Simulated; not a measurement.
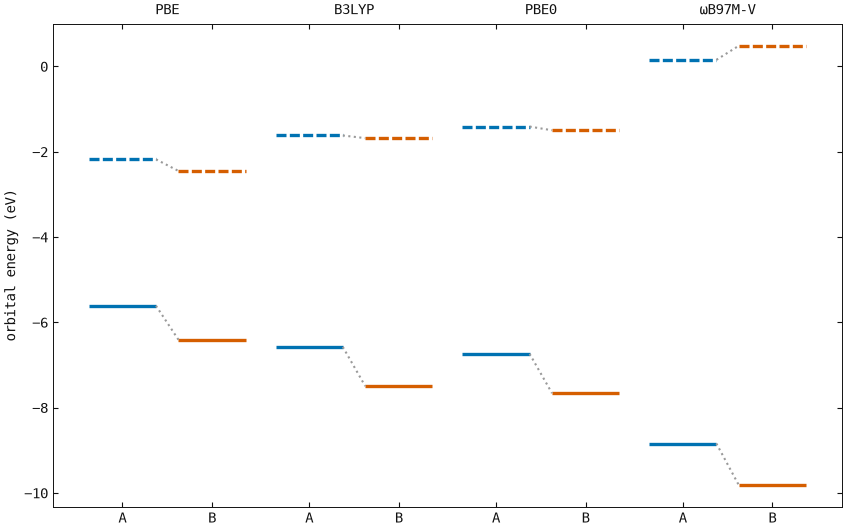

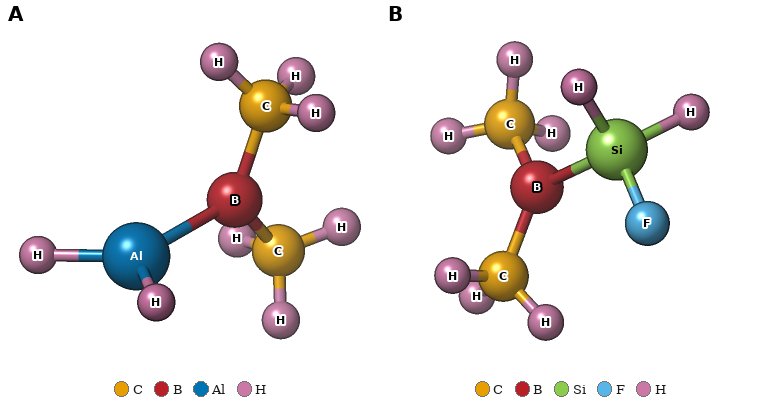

One change: A, C₂H₈AlB (SMILES C[B](C)[AlH2]), becomes B, C₂H₈BFSi (SMILES CB(C)[SiH2]F). AlH₂ on B is replaced by SiH₂F (bound through Si). HOMO (solid) and LUMO (dashed) computed in def2-TZVPP at PBE0-D4/def2-TZVP geometries, both minima by their frequencies, gas phase. Empty levels above zero depend strongly on the basis.

> What does the change do to HOMO and LUMO?

PBE: the HOMO falls by 0.80 eV, the LUMO falls by 0.27 eV, and the separation goes from 3.43 to 3.96 eV. B3LYP: the HOMO falls by 0.92 eV, the LUMO falls by 0.06 eV, and the separation goes from 4.96 to 5.81 eV. PBE0: the HOMO falls by 0.92 eV, the LUMO falls by 0.09 eV, and the separation goes from 5.33 to 6.17 eV. ωB97M-V: the HOMO falls by 0.98 eV, the LUMO rises by 0.33 eV, and the separation goes from 8.99 to 10.30 eV.

> Do the functionals agree on the effect?

Not on every direction; the HOMO shift lies between −0.98 and −0.80 eV and the LUMO shift between −0.27 and 0.33 eV, while the separations themselves differ by up to 6.3 eV between functionals.

Caveats: one conformer of each flexible molecule.
